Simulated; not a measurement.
**C: single-point calculation**

- system: C (P6₂22, 3 atoms in the cell)
- method: DFT, PBE, plane waves, norm-conserving potentials, spin-orbit coupling

The structure was made by a generator, so it may or may not be a known phase.

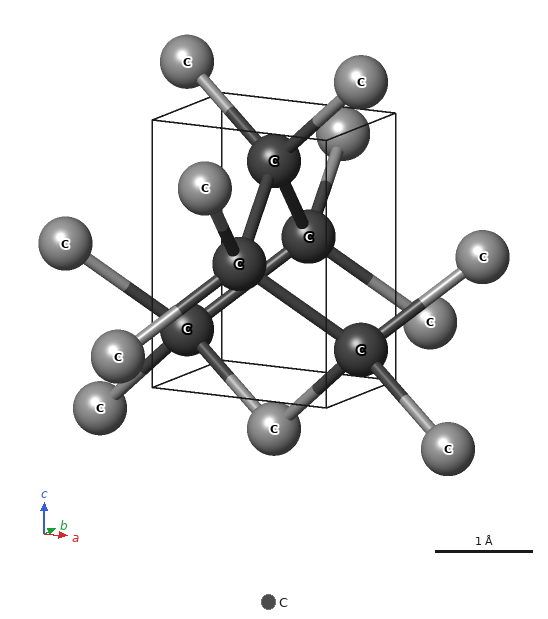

Figure 1. The input geometry (ball-and-stick view of the cell of the calculation, seen slightly off an axis; neighbours outside the cell are drawn fainter). An atom can appear more than once, as a periodic image. Near neighbours in the periodic cell (some may lie outside the picture): C has 4 C at 1.60 Å.

## Input
```yaml
crystal:
  lattice:
    - [2.6054718875, 0.0, 0.0]
    - [-1.3027359438, 2.2564048434, 0.0]
    - [0.0, 0.0, 2.8003937548]
  atoms:
    - { symbol: C, position: [0.5, 0.5, 0.8333333333] }
    - { symbol: C, position: [0.5, 0.0, 0.5] }
    - { symbol: C, position: [0.0, 0.5, 0.1666666667] }
basis:
  ecutwfc: 420
kpoints:
  mp_grid: { grid: [12, 12, 10] }
hamiltonian:
  xc: pbe
  pseudopotentials: { kind: nc }
scf:
  occupations: { method: gaussian, width: 0.02 }
  max_iter: 75
output:
  forces: true
  eigenvalues: true
  stress: true
magnetization:
  spin_polarized: true
  spin_orbit: true
```

Machine: 1 thread of Intel Xeon @ 2.50GHz (Skylake/Cascade Lake), 189 GiB of memory available, shared host.

Launched with:
```bash
dft run input.yaml --threads 1 --pin off --max-ram 2560MiB --backend cpu --events-out ev --progress --plain --runs-dir out
```

## Log
```
Error: 2 input errors — fix all and re-run
  1. inconsistent input (magnetization.spin_orbit, magnetization.noncollinear): true requires noncollinear: true — spin–orbit coupling acts on 2-spinor wavefunctions; set both flags
  2. inconsistent input (magnetization.spin_orbit, hamiltonian.pseudopotentials.kind): true requires a fully-relativistic hamiltonian.pseudopotentials.kind (nc_fr or paw_fr), or kind: all_electron without datasets and paw, which then solves Dirac's equation on LAPW. paw_fr resolves this project's PAW files (source: dft) by j as it reads them
```

## What the run reported

- outcome: refused by the program
- space group (tolerance 0.01 Å): P6₂22 (180)

## Diagnosis

A setting was made wrong on purpose: spin-orbit coupling on scalar files (`magnetization` and `hamiltonian.pseudopotentials`). The program refused the input: “2 input errors — fix all and re-run 1. inconsistent input (magnetization.spin_orbit, magnetization.noncollinear): true requires noncollinear: true — spin–orbit coupling acts on 2-spinor wavefunctions; set both flags 2 …”

Timing: the run behind this (3 atoms in its input) lasted 0.07 s of wall time on one thread of Intel Xeon at 2.5 GHz (Skylake/Cascade Lake). The machine was shared, so the time is rough. The program was a development build.
